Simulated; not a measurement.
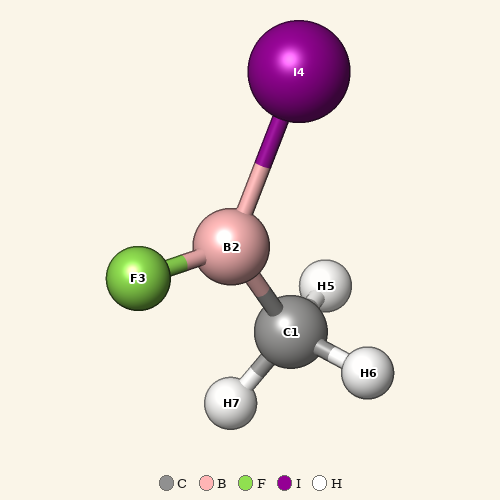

The system is CH₃BFI (SMILES CB(F)I) with the probe HF; the picture shows it without the atoms that are moved over the map. The probe is moved over a plane parallel to the molecule's main plane, 3.74 Å above it. Coordinates scanned: (1) x of the probe's F atom; (2) y of the probe's F atom. Nothing is relaxed (molecule and probe rigid, the probe upright with F nearest the plane). Grid: 15 × 13 points. Energies are in kcal/mol, from molecule and probe far apart, each relaxed in its own basis (no counterpoise correction). These are results of RKS r2SCAN0-D4/def2-SVP, not measurements.

Range: x of the probe's F atom from −3.71 to 3.71 Å; y of the probe's F atom from −3.18 to 3.18 Å.

> What landscape does the calculation give?

The lowest grid point is at x of the probe's F atom = −1.06 Å, y of the probe's F atom = −1.06 Å, −2.37 kcal/mol from molecule and probe far apart, each relaxed in its own basis (no counterpoise correction). It is the only kind of minimum in the scanned range. The highest grid point, x of the probe's F atom = 3.18 Å, y of the probe's F atom = 2.65 Å, lies 2.62 kcal/mol above the lowest. Fitted over the points near the minimum, the curvatures are about 0.023 and 0.041 eV/Å² along the soft and the stiff direction.

| y of the probe's F atom ↓, x of the probe's F atom → | −3.71 | −3.18 | −2.65 | −2.12 | −1.59 | −1.06 | −0.53 | 0.00 | 0.53 | 1.06 | 1.59 | 2.12 | 2.65 | 3.18 | 3.71 |
| --- | --- | --- | --- | --- | --- | --- | --- | --- | --- | --- | --- | --- | --- | --- | --- |
| 3.18 | −0.02 | −0.01 | 0.00 | 0.00 | 0.01 | 0.01 | 0.03 | 0.06 | 0.10 | 0.15 | 0.20 | 0.23 | 0.24 | 0.24 | 0.22 |
| 2.65 | −0.07 | −0.07 | −0.09 | −0.11 | −0.13 | −0.16 | −0.15 | −0.11 | −0.03 | 0.06 | 0.15 | 0.21 | 0.24 | 0.25 | 0.23 |
| 2.12 | −0.13 | −0.16 | −0.21 | −0.29 | −0.37 | −0.43 | −0.45 | −0.39 | −0.27 | −0.11 | 0.05 | 0.16 | 0.22 | 0.24 | 0.23 |
| 1.59 | −0.21 | −0.28 | −0.39 | −0.53 | −0.69 | −0.81 | −0.85 | −0.77 | −0.58 | −0.33 | −0.10 | 0.08 | 0.17 | 0.21 | 0.21 |
| 1.06 | −0.31 | −0.43 | −0.61 | −0.84 | −1.07 | −1.24 | −1.29 | −1.17 | −0.92 | −0.58 | −0.25 | −0.01 | 0.11 | 0.16 | 0.17 |
| 0.53 | −0.42 | −0.61 | −0.88 | −1.19 | −1.49 | −1.69 | −1.72 | −1.55 | −1.21 | −0.79 | −0.38 | −0.09 | 0.06 | 0.10 | 0.12 |
| 0.00 | −0.55 | −0.81 | −1.16 | −1.54 | −1.87 | −2.07 | −2.06 | −1.83 | −1.41 | −0.92 | −0.45 | −0.13 | 0.02 | 0.06 | 0.08 |
| −0.53 | −0.66 | −1.00 | −1.40 | −1.81 | −2.14 | −2.31 | −2.26 | −1.97 | −1.49 | −0.95 | −0.47 | −0.15 | −0.01 | 0.03 | 0.05 |
| −1.06 | −0.75 | −1.13 | −1.56 | −1.95 | −2.25 | −2.37 | −2.28 | −1.95 | −1.45 | −0.90 | −0.44 | −0.15 | −0.02 | 0.02 | 0.04 |
| −1.59 | −0.77 | −1.16 | −1.60 | −1.96 | −2.20 | −2.27 | −2.13 | −1.78 | −1.29 | −0.78 | −0.38 | −0.13 | −0.01 | 0.03 | 0.06 |
| −2.12 | −0.71 | −1.08 | −1.49 | −1.82 | −2.02 | −2.03 | −1.86 | −1.50 | −1.05 | −0.61 | −0.28 | −0.08 | 0.01 | 0.06 | 0.07 |
| −2.65 | −0.60 | −0.90 | −1.25 | −1.54 | −1.70 | −1.68 | −1.49 | −1.16 | −0.78 | −0.43 | −0.18 | −0.04 | 0.04 | 0.07 | 0.09 |
| −3.18 | −0.47 | −0.68 | −0.93 | −1.15 | −1.27 | −1.25 | −1.08 | −0.82 | −0.52 | −0.28 | −0.11 | 0.00 | 0.05 | 0.08 | 0.09 |

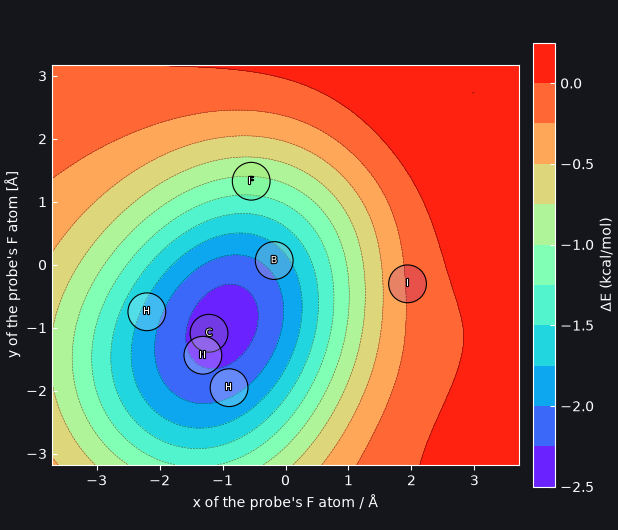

Drawn: filled contours, labelled circles for the molecule's atoms, projected on the plane. Between grid points the surface is interpolated.

Time for the 195 points that were run: 30 min on 1 thread of Arm Neoverse V2 (shared host).
